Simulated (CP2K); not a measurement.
# Vinyloxirane: bond lengths and angles

Vinyloxirane (C₄H₆O), its geometry optimised with PBE in CP2K. Hydrogen atoms carry no label.

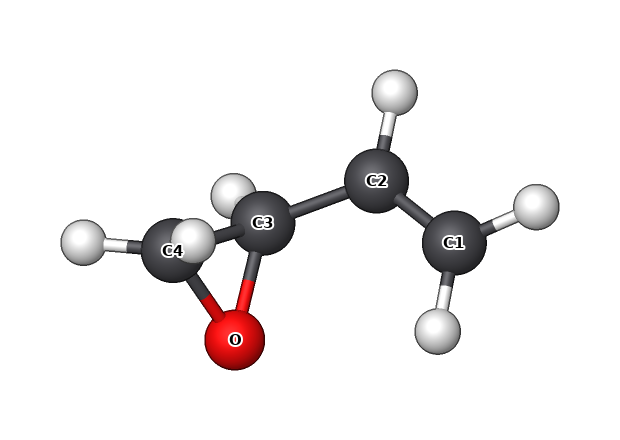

The atoms other than hydrogen don't lie in one plane. Among the bonds without hydrogen the shortest is a C–C bond with 1.337 Å, the longest a C–C bond with 1.484 Å. As a rule a carbon–carbon single bond measures about 1.54 Å, a double bond 1.34 Å and a triple bond 1.20 Å, so the lengths tell the bonds apart.

| bond | length (Å) |
| --- | --- |
| C1–C2 | 1.337 |
| C2–C3 | 1.483 |
| C3–C4 | 1.484 |
| C3–O | 1.448 |
| C4–O | 1.445 |

| angle | degrees |
| --- | --- |
| C1–C2–C3 | 124.5 |
| C2–C3–C4 | 122.1 |
| C2–C3–O | 117.7 |
| C4–C3–O | 59.1 |
| C3–C4–O | 59.2 |
| C3–O–C4 | 61.7 |

Cost of the run (CP2K, relaxation, PBE, C4H6O, 11 atoms, basis TZV2P-MOLOPT): 7.6 min of wall time on 2 threads of Arm Neoverse V2, shared host.
